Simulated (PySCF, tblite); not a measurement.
# CGeIN: diradical character

What do calculations give for the diradical character of CGeIN (`N#[C][Ge][I]`)?

Computed with tblite 0.8.0 and PySCF 2.14.0 and routines of our own; the level stands in each step. Atoms count from 0.

## 1. The starting structure

4 atoms, charge 0, high-spin multiplicity 3; geometry from: distance geometry.

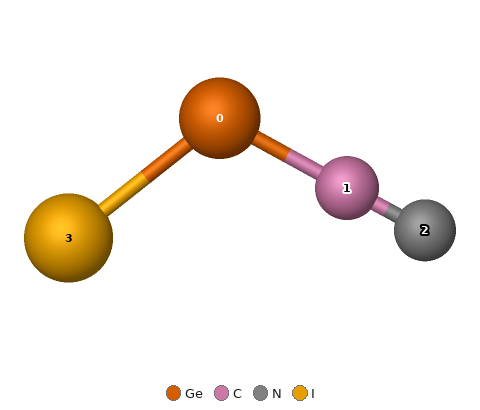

The starting geometry (germanium orange, carbon pink, nitrogen grey, iodine amber).

## 2. Geometry optimisation with GFN2-xTB, multiplicity 3

Job settings and geometry (Å):

```
{"job": {"kind": "relax", "method": "GFN2-xTB"}, "charge": 0, "multiplicity": 3}
Ge     0.626900     0.953600    -0.073500
C     -1.015500     0.129800    -0.537000
N     -2.018700    -0.368300    -0.828200
I      2.407300    -0.715100     0.567100
```

Started as:

```
OMP_NUM_THREADS=1 python exch_run.py task.json out
```

The driver reads the jobs from task.json and runs them one after another.

Log:

```text
step      E/eV     max force
  0    -291.64684    2.984
  1    -291.53398    5.425
  2    -291.70042    0.826
  3    -291.70999    0.406
  4    -291.71575    0.325
  5    -291.71887    0.124
  6    -291.71939    0.138
  7    -291.72077    0.207
  8    -291.72247    0.303
  9    -291.72460    0.294
 10    -291.72633    0.170
 11    -291.72760    0.138
 12    -291.72844    0.136
 13    -291.72911    0.133
 14    -291.72995    0.145
 15    -291.73127    0.212
 16    -291.73290    0.340
 17    -291.73454    0.323
 18    -291.73586    0.129
 19    -291.73606    0.050
 20    -291.73609    0.017
```

The steps of the relaxation: (the energy doesn't fall at every step)

```tsv
step	energy from step 0 (eV)	largest force (eV/Å)
0	0.0000	2.9836
1	0.1129	5.4252
2	-0.0536	0.8263
3	-0.0632	0.4057
4	-0.0689	0.3255
5	-0.0720	0.1237
6	-0.0725	0.1376
7	-0.0739	0.2068
8	-0.0756	0.3025
9	-0.0778	0.2940
10	-0.0795	0.1702
11	-0.0808	0.1383
12	-0.0816	0.1355
13	-0.0823	0.1329
14	-0.0831	0.1453
15	-0.0844	0.2118
16	-0.0861	0.3396
17	-0.0877	0.3229
18	-0.0890	0.1286
19	-0.0892	0.0495
20	-0.0892	0.0168
```

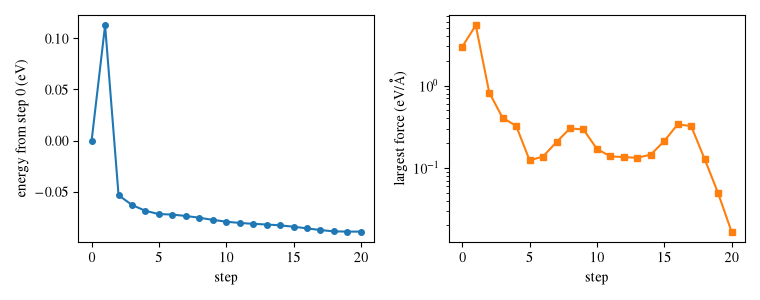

Energy and force, step by step.

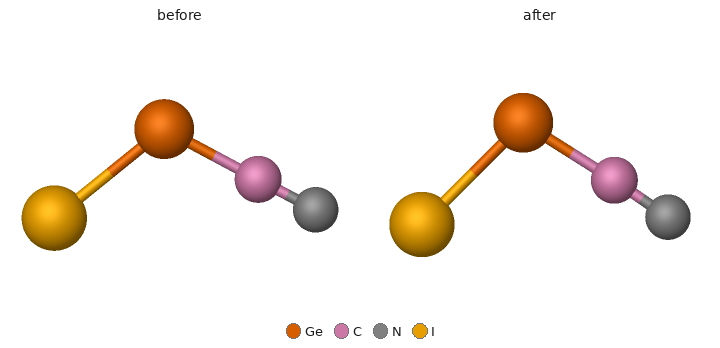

Before and after, at one scale.

Distances of close pairs at the start and the end, largest changes first:

```tsv
bond	before (Å)	after (Å)	change (Å)
Ge0–I3	2.523	2.562	+0.039
Ge0–C1	1.895	1.916	+0.021
C1–N2	1.157	1.158	+0.001
```

The final coordinates are the input of the step that follows.

## 3. Relaxing the molecule at PBE0-D3(BJ)/def2-SVP, multiplicity 3

Job settings and geometry (Å):

```
{"job": {"kind": "geom", "xc": "PBE0", "basis": "def2-SVP", "d3": "d3bj", "grid": 1, "mult": 3}, "charge": 0, "multiplicity": 3}
Ge     0.635668     1.106800    -0.090884
C     -0.964589     0.151123    -0.536462
N     -1.910454    -0.465481    -0.795717
I      2.259844    -0.782897     0.505755
```

Log:

```text
step   0  E = -2466.81583291  max force = 0.015887
step   1  E = -2466.81814348  max force = 0.006866
step   2  E = -2466.81934786  max force = 0.004548
step   3  E = -2466.81944701  max force = 0.002715
step   4  E = -2466.81949272  max force = 0.001732
step   5  E = -2466.81953609  max force = 0.003071
step   6  E = -2466.81954829  max force = 0.001582
step   7  E = -2466.81955037  max force = 0.000300
optimisation converged
```

Run time: 46 s. Hardware: 1 thread of Arm Neoverse V1, shared host; peak memory 0.34 GiB.

Along the way:

```tsv
step	energy from step 0 (eV)	largest force component (eV/Å)
0	0.0000	0.8169
1	-0.0629	0.3531
2	-0.0956	0.2339
3	-0.0983	0.1396
4	-0.0996	0.0891
5	-0.1008	0.1579
6	-0.1011	0.0813
7	-0.1012	0.0154
```

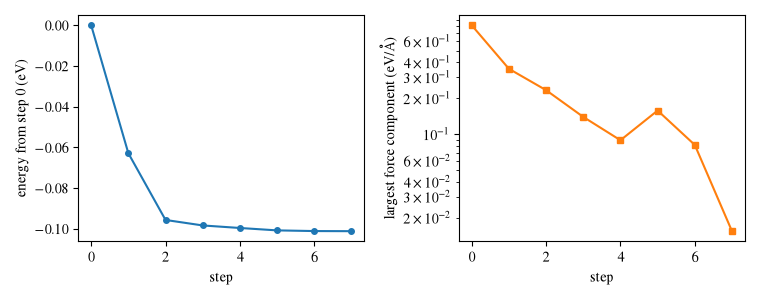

Energy and largest force along the relaxation.

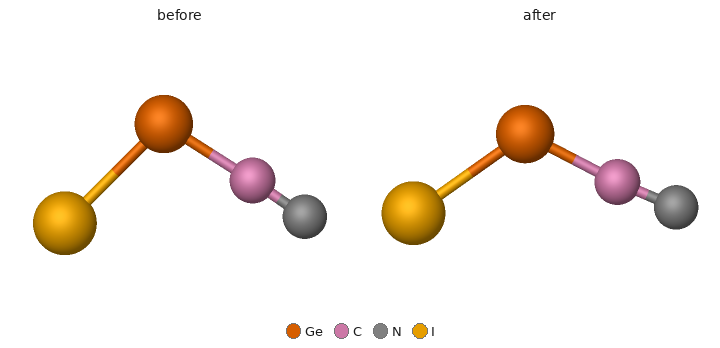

The geometry before (left) and after (right).

Distances of close pairs at the start and the end, largest changes first:

```tsv
bond	before (Å)	after (Å)	change (Å)
Ge0–I3	2.562	2.499	-0.063
Ge0–C1	1.916	1.894	-0.022
C1–N2	1.158	1.166	+0.008
```

The final coordinates are the input of the step that follows.

```tsv
at the end point	value
point group (found at 0.08 Å tolerance)	Cs
dipole moment (D)	n/a
⟨S²⟩	2.009
```

## 4. Relaxing the molecule at PBE0-D3(BJ)/def2-SVP, multiplicity 1 (broken symmetry allowed)

Job settings and geometry (Å):

```
{"job": {"kind": "geom", "xc": "PBE0", "basis": "def2-SVP", "d3": "d3bj", "grid": 1, "mult": 1, "from_first": true, "bs": true}, "charge": 0, "multiplicity": 1}
Ge     0.636204     0.888261    -0.117624
C     -1.034366     0.089791    -0.517519
N     -2.092200    -0.324115    -0.781561
I      2.510831    -0.644392     0.499396
```

Log:

```text
step   0  E = -2466.86905657  max force = 0.046337
step   1  E = -2466.87962701  max force = 0.020894
step   2  E = -2466.88379043  max force = 0.003283
step   3  E = -2466.88383042  max force = 0.000417
step   4  E = -2466.88383385  max force = 0.000259
optimisation converged
```

Run time: 32 s. Hardware: 1 thread of Arm Neoverse V1, shared host; peak memory 0.35 GiB.

Relaxation path:

```tsv
step	energy from step 0 (eV)	largest force component (eV/Å)
0	0.0000	2.3827
1	-0.2876	1.0744
2	-0.4009	0.1688
3	-0.4020	0.0214
4	-0.4021	0.0133
```

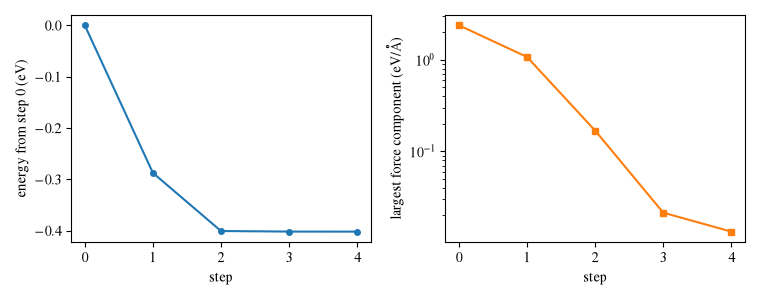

Energy and largest force along the relaxation.

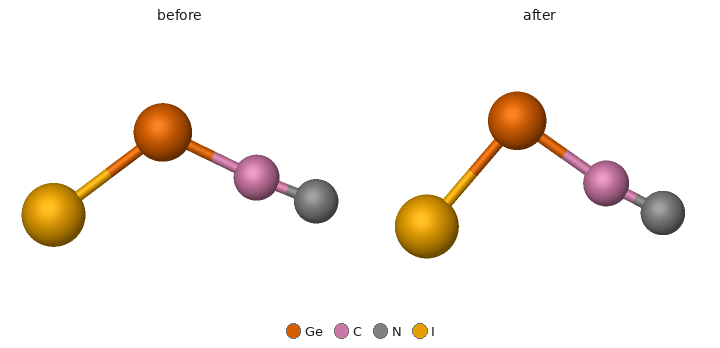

The geometry before (left) and after (right).

Distances of close pairs at the start and the end, largest changes first:

```tsv
bond	before (Å)	after (Å)	change (Å)
Ge0–C1	1.894	1.981	+0.086
Ge0–I3	2.499	2.539	+0.040
C1–N2	1.166	1.164	-0.002
```

Final coordinates:

```
Ge    0.6746    1.1792   -0.1314
C    -0.9229    0.0623   -0.4831
N    -1.9350   -0.4605   -0.7230
I     2.2038   -0.7714    0.4202
```

```tsv
at the end point	value
point group (found at 0.08 Å tolerance)	Cs
dipole moment (D)	n/a
⟨S²⟩	0.000
```

## 5. Diradical character: CASSCF and SC-NEVPT2/def2-SVP (2,2), geometry of multiplicity 3

Job settings and geometry (Å):

```
{"job": {"kind": "cas", "basis": "def2-SVP", "active": "magnetic"}, "charge": 0, "high_spin_multiplicity": 3}
Ge     0.636204     0.888261    -0.117624
C     -1.034366     0.089791    -0.517519
N     -2.092200    -0.324115    -0.781561
I      2.510831    -0.644392     0.499396
```

Method: CASSCF and SC-NEVPT2/def2-SVP spin states, gas phase.

Log:

```text
start orbitals: natural orbitals of the high-spin HF determinant (converged)
active space: 2 electrons in 2 orbitals, 34 closed; orbitals optimised for multiplicities 3 1
macro   0  E = -2463.9816309132  dE =  0.000e+00  |g| = 1.448e-01
macro   1  E = -2463.9864322193  dE = -4.801e-03  |g| = 5.247e-02
macro   2  E = -2463.9873406543  dE = -9.084e-04  |g| = 3.759e-02
macro   3  E = -2463.9874926871  dE = -1.520e-04  |g| = 2.142e-02
macro   4  E = -2463.9875427875  dE = -5.010e-05  |g| = 7.029e-03
macro   5  E = -2463.9875493274  dE = -6.540e-06  |g| = 3.139e-03
macro   6  E = -2463.9875501896  dE = -8.622e-07  |g| = 1.108e-03
macro   7  E = -2463.9875503266  dE = -1.370e-07  |g| = 3.040e-04
macro   8  E = -2463.9875503427  dE = -1.618e-08  |g| = 1.138e-04
CASSCF converged, mean energy = -2463.9875503427
2S+1 = 3  root 0  E(CAS) = -2463.96567532  E(NEVPT2) = -2464.54957190  occupations 1.000 1.000
2S+1 = 1  root 0  E(CAS) = -2464.00942537  E(NEVPT2) = -2464.59987792  occupations 1.920 0.080
2S+1 = 1  root 1  E(CAS) = -2463.86596244  E(NEVPT2) = -2464.50198672  occupations 1.000 1.000
2S+1 = 1  root 2  E(CAS) = -2463.75473726  E(NEVPT2) = -2464.38724332  occupations 1.920 0.080
D(spin-spin) = -0.1752 cm-1, E/D = 0.153
```

Wall time 3.6 s (1 thread of Arm Neoverse V1, shared host); peak memory 0.35 GiB.

In short:

```tsv
quantity	value
low less high spin (NEVPT2)	-31.6 kcal/mol
diradical index y0	0.08
```

Mulliken spin populations of the high-spin state:

```tsv
atom	value (e)
Ge0	1.75
C1	0.03
N2	0.06
I3	0.17
```

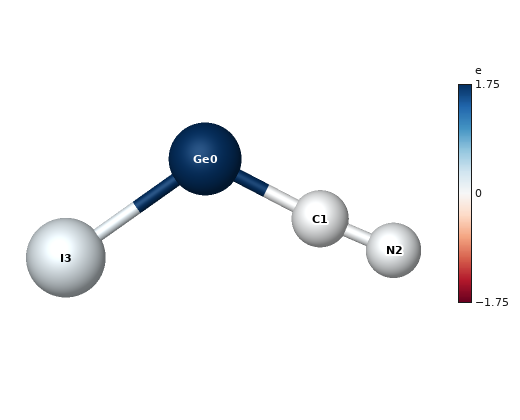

Mulliken spin populations of the high-spin state, as colours on the atoms.

## 6. Diradical character: CASSCF and SC-NEVPT2/def2-SVP (6,6), geometry of multiplicity 3

Job settings and geometry (Å):

```
{"job": {"kind": "cas", "basis": "def2-SVP", "active": "natural", "max": 8}, "charge": 0, "high_spin_multiplicity": 3}
Ge     0.636204     0.888261    -0.117624
C     -1.034366     0.089791    -0.517519
N     -2.092200    -0.324115    -0.781561
I      2.510831    -0.644392     0.499396
```

Level: CASSCF and SC-NEVPT2/def2-SVP spin states, gas phase.

Log:

```text
start orbitals: natural orbitals of the high-spin HF determinant (converged)
active space: 6 electrons in 6 orbitals, 32 closed; orbitals optimised for multiplicities 3 1
macro   0  E = -2464.0619292897  dE =  0.000e+00  |g| = 1.732e-01
macro   1  E = -2464.0700002959  dE = -8.071e-03  |g| = 5.269e-02
macro   2  E = -2464.0710421119  dE = -1.042e-03  |g| = 2.063e-02
macro   3  E = -2464.0711567986  dE = -1.147e-04  |g| = 9.230e-03
macro   4  E = -2464.0711999163  dE = -4.312e-05  |g| = 4.834e-03
macro   5  E = -2464.0712084198  dE = -8.503e-06  |g| = 3.399e-03
macro   6  E = -2464.0712125064  dE = -4.087e-06  |g| = 1.654e-03
macro   7  E = -2464.0712141610  dE = -1.655e-06  |g| = 1.263e-03
macro   8  E = -2464.0712148651  dE = -7.041e-07  |g| = 7.310e-04
macro   9  E = -2464.0712150005  dE = -1.354e-07  |g| = 2.780e-04
macro  10  E = -2464.0712150222  dE = -2.169e-08  |g| = 1.007e-04
CASSCF converged, mean energy = -2464.0712150222
2S+1 = 3  root 0  E(CAS) = -2464.04909203  E(NEVPT2) = -2464.53955229  occupations 1.934 1.932 1.001 1.001 0.068 0.065
2S+1 = 3  root 1  E(CAS) = -2463.85582247  E(NEVPT2) = -2464.39782455  occupations 1.951 1.840 1.083 0.912 0.165 0.047
2S+1 = 1  root 0  E(CAS) = -2464.09333801  E(NEVPT2) = -2464.58929858  occupations 1.936 1.930 1.917 0.092 0.068 0.057
2S+1 = 1  root 1  E(CAS) = -2463.95267720  E(NEVPT2) = -2464.49116882  occupations 1.932 1.932 1.002 1.001 0.067 0.066
2S+1 = 1  root 2  E(CAS) = -2463.84212445  E(NEVPT2) = -2464.37904953  occupations 1.958 1.919 1.871 0.126 0.074 0.051
D(spin-spin) = -0.1759 cm-1, E/D = 0.147
```

Run time: 2.4 s. Hardware: 1 thread of Arm Neoverse V1, shared host; peak memory 0.35 GiB.

In short:

```tsv
quantity	value
low less high spin (NEVPT2)	-31.2 kcal/mol
diradical index y0	0.09
```

## 7. Diradical character: CASSCF and SC-NEVPT2/def2-SVP (6,6), geometry of multiplicity 3

Job settings and geometry (Å):

```
{"job": {"kind": "cas", "basis": "def2-SVP", "active": "natural", "max": 6, "thr": 0.006, "orbitals": "high"}, "charge": 0, "high_spin_multiplicity": 3}
Ge     0.636204     0.888261    -0.117624
C     -1.034366     0.089791    -0.517519
N     -2.092200    -0.324115    -0.781561
I      2.510831    -0.644392     0.499396
```

With the program's defaults for keys left out, this is: CASSCF and SC-NEVPT2/def2-SVP spin states, gas phase.

Log:

```text
start orbitals: natural orbitals of the high-spin HF determinant (converged)
active space: 6 electrons in 6 orbitals, 32 closed; orbitals optimised for multiplicities 3
macro   0  E = -2464.0457015932  dE =  0.000e+00  |g| = 1.192e-01
macro   1  E = -2464.0513004029  dE = -5.599e-03  |g| = 4.084e-02
macro   2  E = -2464.0520097502  dE = -7.093e-04  |g| = 1.299e-02
macro   3  E = -2464.0520680913  dE = -5.834e-05  |g| = 6.069e-03
macro   4  E = -2464.0520924159  dE = -2.432e-05  |g| = 3.528e-03
macro   5  E = -2464.0520960777  dE = -3.662e-06  |g| = 2.406e-03
macro   6  E = -2464.0520974224  dE = -1.345e-06  |g| = 1.074e-03
macro   7  E = -2464.0520978355  dE = -4.131e-07  |g| = 6.436e-04
macro   8  E = -2464.0520980730  dE = -2.375e-07  |g| = 4.656e-04
macro   9  E = -2464.0520981470  dE = -7.405e-08  |g| = 2.353e-04
CASSCF converged, mean energy = -2464.0520981470
2S+1 = 3  root 0  E(CAS) = -2464.05209815  E(NEVPT2) = -2464.54123777  occupations 1.934 1.932 1.001 1.001 0.068 0.064
2S+1 = 3  root 1  E(CAS) = -2463.84567621  E(NEVPT2) = -2464.39562331  occupations 1.952 1.839 1.084 0.909 0.169 0.047
2S+1 = 1  root 0  E(CAS) = -2464.08323885  E(NEVPT2) = -2464.58501089  occupations 1.937 1.930 1.920 0.090 0.068 0.054
2S+1 = 1  root 1  E(CAS) = -2463.96656762  E(NEVPT2) = -2464.49378130  occupations 1.933 1.932 1.002 1.001 0.067 0.065
2S+1 = 1  root 2  E(CAS) = -2463.85417713  E(NEVPT2) = -2464.38320731  occupations 1.958 1.922 1.890 0.109 0.071 0.050
D(spin-spin) = -0.1604 cm-1, E/D = 0.208
```

Run time: 1.9 s. Hardware: 1 thread of Arm Neoverse V1, shared host; peak memory 0.35 GiB.

J and the spin gap of this run are not to be taken as properties: the orbitals were optimised for multiplicity 3 alone, so the other state lies too high.

## 8. Diradical character: HF/def2-SVP, geometry of multiplicity 3

Job settings and geometry (Å):

```
{"job": {"kind": "bs", "xc": "HF", "basis": "def2-SVP", "rks": true, "grid": 1}, "charge": 0, "high_spin_multiplicity": 3}
Ge     0.636204     0.888261    -0.117624
C     -1.034366     0.089791    -0.517519
N     -2.092200    -0.324115    -0.781561
I      2.510831    -0.644392     0.499396
```

Method: HF/def2-SVP high-spin, broken-symmetry and restricted single points, gas phase.

Log:

```text
high-spin state, multiplicity 3
final grid: 49288 points
cycle   1  E = -2462.2797750253  dE = -3.064e+01  |g| = 1.748e+00  |ddm| = 5.629e+00
cycle   2  E = -2458.1207589876  dE =  4.159e+00  |g| = 2.268e+00  |ddm| = 4.828e+00
cycle   3  E = -2463.2442491612  dE = -5.123e+00  |g| = 8.385e-01  |ddm| = 3.548e+00
cycle   4  E = -2463.8268707093  dE = -5.826e-01  |g| = 3.955e-01  |ddm| = 1.379e+00
cycle   5  E = -2463.9335375891  dE = -1.067e-01  |g| = 1.642e-01  |ddm| = 5.782e-01
cycle   6  E = -2463.9610942418  dE = -2.756e-02  |g| = 7.263e-02  |ddm| = 2.887e-01
cycle   7  E = -2463.9709792971  dE = -9.885e-03  |g| = 3.462e-02  |ddm| = 1.997e-01
cycle   8  E = -2463.9733236273  dE = -2.344e-03  |g| = 1.536e-02  |ddm| = 1.028e-01
cycle   9  E = -2463.9737662294  dE = -4.426e-04  |g| = 9.409e-03  |ddm| = 3.435e-02
cycle  10  E = -2463.9740192466  dE = -2.530e-04  |g| = 6.431e-03  |ddm| = 2.603e-02
cycle  11  E = -2463.9741837966  dE = -1.645e-04  |g| = 5.286e-03  |ddm| = 2.074e-02
cycle  12  E = -2463.9743326590  dE = -1.489e-04  |g| = 4.614e-03  |ddm| = 1.937e-02
cycle  13  E = -2463.9744922049  dE = -1.595e-04  |g| = 3.964e-03  |ddm| = 2.245e-02
cycle  14  E = -2463.9747197716  dE = -2.276e-04  |g| = 2.813e-03  |ddm| = 4.094e-02
cycle  15  E = -2463.9748468927  dE = -1.271e-04  |g| = 1.622e-03  |ddm| = 3.941e-02
cycle  16  E = -2463.9748637430  dE = -1.685e-05  |g| = 1.118e-03  |ddm| = 1.012e-02
cycle  17  E = -2463.9748714930  dE = -7.750e-06  |g| = 7.285e-04  |ddm| = 7.517e-03
cycle  18  E = -2463.9748745930  dE = -3.100e-06  |g| = 4.161e-04  |ddm| = 4.599e-03
cycle  19  E = -2463.9748754841  dE = -8.911e-07  |g| = 2.454e-04  |ddm| = 1.923e-03
cycle  20  E = -2463.9748757721  dE = -2.880e-07  |g| = 1.387e-04  |ddm| = 1.044e-03
cycle  21  E = -2463.9748758611  dE = -8.896e-08  |g| = 6.603e-05  |ddm| = 7.393e-04
cycle  22  E = -2463.9748758740  dE = -1.289e-08  |g| = 3.389e-05  |ddm| = 2.866e-04
cycle  23  E = -2463.9748758775  dE = -3.518e-09  |g| = 2.104e-05  |ddm| = 1.193e-04
converged SCF energy = -2463.9748758775

broken-symmetry state, M_S = 0, start: spins of the second site flipped
final grid: 25744 points
cycle   1  E = -2463.9809424233  dE = -3.519e-02  |g| = 5.748e-02  |ddm| = 3.559e-01
cycle   2  E = -2463.9923812686  dE = -1.144e-02  |g| = 3.453e-02  |ddm| = 1.980e-01
cycle   3  E = -2463.9993781010  dE = -6.997e-03  |g| = 1.859e-02  |ddm| = 2.171e-01
cycle   4  E = -2464.0012126446  dE = -1.835e-03  |g| = 1.250e-02  |ddm| = 1.024e-01
cycle   5  E = -2464.0024805901  dE = -1.268e-03  |g| = 5.930e-03  |ddm| = 1.258e-01
cycle   6  E = -2464.0027596906  dE = -2.791e-04  |g| = 3.232e-03  |ddm| = 6.173e-02
cycle   7  E = -2464.0028400584  dE = -8.037e-05  |g| = 1.484e-03  |ddm| = 3.797e-02
cycle   8  E = -2464.0028579323  dE = -1.787e-05  |g| = 7.808e-04  |ddm| = 2.070e-02
cycle   9  E = -2464.0028605168  dE = -2.584e-06  |g| = 5.899e-04  |ddm| = 4.647e-03
cycle  10  E = -2464.0028619492  dE = -1.432e-06  |g| = 4.780e-04  |ddm| = 2.792e-03
cycle  11  E = -2464.0028631157  dE = -1.166e-06  |g| = 3.505e-04  |ddm| = 2.412e-03
cycle  12  E = -2464.0028641041  dE = -9.885e-07  |g| = 1.951e-04  |ddm| = 2.509e-03
cycle  13  E = -2464.0028643967  dE = -2.925e-07  |g| = 1.121e-04  |ddm| = 1.463e-03
cycle  14  E = -2464.0028644887  dE = -9.200e-08  |g| = 5.476e-05  |ddm| = 1.000e-03
cycle  15  E = -2464.0028645034  dE = -1.473e-08  |g| = 2.815e-05  |ddm| = 3.388e-04
cycle  16  E = -2464.0028645055  dE = -2.081e-09  |g| = 1.592e-05  |ddm| = 1.418e-04
converged SCF energy = -2464.0028645055

<S^2> high spin = 2.1374, broken symmetry = 0.2715
E(HS) - E(BS) = 6142.79 cm-1
J_noodleman = -6142.79 cm-1
J_unprojected = -3071.40 cm-1
J_yamaguchi = -3292.25 cm-1

restricted closed-shell singlet
final grid: 25744 points
cycle   1  E = -2464.0000885328  dE = -1.044e-02  |g| = 4.879e-02  |ddm| = 3.501e-01
cycle   2  E = -2464.0010939040  dE = -1.005e-03  |g| = 2.863e-02  |ddm| = 9.746e-02
cycle   3  E = -2464.0013620784  dE = -2.682e-04  |g| = 1.175e-02  |ddm| = 3.095e-02
cycle   4  E = -2464.0014815902  dE = -1.195e-04  |g| = 5.683e-03  |ddm| = 2.872e-02
cycle   5  E = -2464.0015173462  dE = -3.576e-05  |g| = 1.853e-03  |ddm| = 1.912e-02
cycle   6  E = -2464.0015225815  dE = -5.235e-06  |g| = 8.103e-04  |ddm| = 7.330e-03
cycle   7  E = -2464.0015233676  dE = -7.862e-07  |g| = 3.962e-04  |ddm| = 2.083e-03
cycle   8  E = -2464.0015236594  dE = -2.918e-07  |g| = 1.781e-04  |ddm| = 1.267e-03
cycle   9  E = -2464.0015237219  dE = -6.248e-08  |g| = 6.551e-05  |ddm| = 7.085e-04
cycle  10  E = -2464.0015237291  dE = -7.230e-09  |g| = 2.528e-05  |ddm| = 2.674e-04
converged SCF energy = -2464.0015237291
```

Wall time 2.5 s (1 thread of Arm Neoverse V1, shared host); peak memory 0.35 GiB.

J and the spin gap of this run are not to be taken as properties: the broken-symmetry state has ⟨S²⟩ 0.27 where antiparallel sites give about 1.0, so the electrons meant to stay apart are largely paired.

From this job:

```tsv
quantity	value
closed shell less high spin	-16.7 kcal/mol
```

(Continued in part 2 of 4.)
